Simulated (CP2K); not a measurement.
# Distances in 80SiO₂–20Na₂O (mol %) glass

An 80SiO₂–20Na₂O (mol %) glass at 2.44 g/cm³. 120 atoms were held at 4000 K as a melt, then quenched to 300 K at 60 K/ps, with the pair potential of Pedone and co-workers (2006). After that cell and atoms were relaxed with PBE in CP2K, which took the density from 2.38 to 2.44 g/cm³. g(r) compares the number of pairs at each distance with that of a uniform spread of atoms; distances are smeared by 0.07 Å.

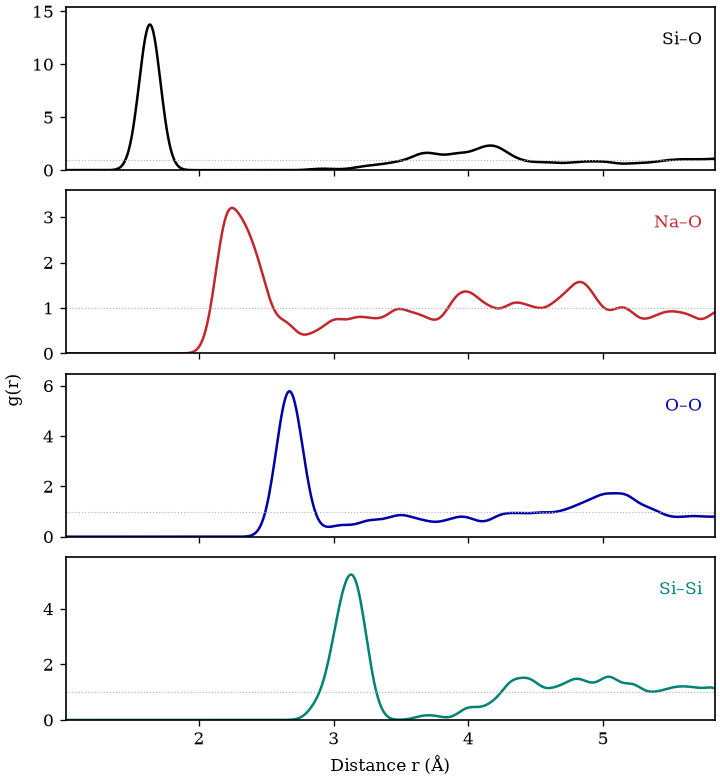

The Si–O bonds average 1.64 Å, with a spread of 0.04 Å, and no Si–O pair lies between 1.76 and 2.85 Å, so neighbours can be counted without a choice of cutoff: every Si atom has four. The first O–O peak is at 2.67 Å, 1.63 times the bond length; in a regular tetrahedron the edge is 1.63 times the distance from the centre to a corner. g(r) of Na–O peaks at 2.3 Å. Counted to 2.8 Å, a Na atom has 3.9 O neighbours on average, and 0.1 Å less or more makes that 3.8 or 4.1. The curves end at 5.8 Å, half the width of the periodic box.

Values given without a source come from calculations.

Run time: 22 min on 8 MPI ranks of Intel Xeon 6975P-C (Granite Rapids), shared host (CP2K, relaxation, PBE, Na2Si4O9, 120 atoms, k-mesh 1×1×1, basis DZVP-MOLOPT-SR-GTH).
